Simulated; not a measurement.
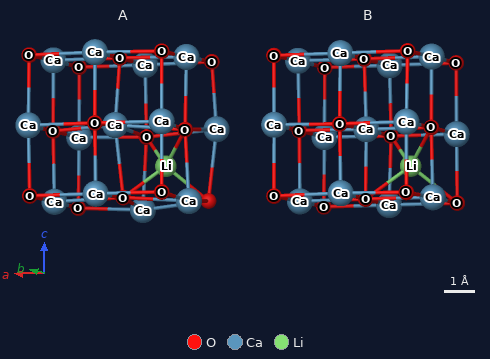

Two geometries of a defect cell of composition O₃₂Ca₃₂Li, drawn at one scale. One is the start of a relaxation, the other its converged end. Style: ball-and-stick. Shown: the atoms within 4.2 Å of the atom that moves most (axes of the cell of the calculation (origin shifted)), from a free direction.

Method: DFT, PBEsol, PAW, plane waves. Settings: plane-wave cutoff 420 eV; k-point mesh 1 × 1 × 1; mesh shifted by (0.25, 0.25, 0.25); collinear spin; atoms relaxed in a fixed cell; force threshold 0.03 eV/Å; at most 80 steps.

**Which geometry has the lower energy?**

Structure A is the relaxed one. The energy falls by 2.541 eV per cell of the calculation in 4 geometry steps. The largest force component goes from 2.5 to 0.015 eV/Å. The largest move is that of a Ca atom, 0.27 Å along [1 1 1]. Largest moves by element: Ca 0.27 Å, O 0.15 Å, Li 0.01 Å. The cell doesn't change. Among the contacts that change: Ca–Ca 3.298 → 3.751 Å, Ca–Ca 3.329 → 3.754 Å, Ca–Ca 3.360 → 3.752 Å, Ca–Li 2.024 → 2.296 Å. Among the angles between lasting bonds that change: O–Ca–O 91.3° → 79.7°, O–Ca–O 90.4° → 79.7°, O–Ca–O 178.0° → 168.6°. The program noted that the starting moments weren't kept. The run took 6.7 s on 1 × NVIDIA GB300 Max-Q with 8 threads of Arm Neoverse-V2, peak memory 1.9 GiB.
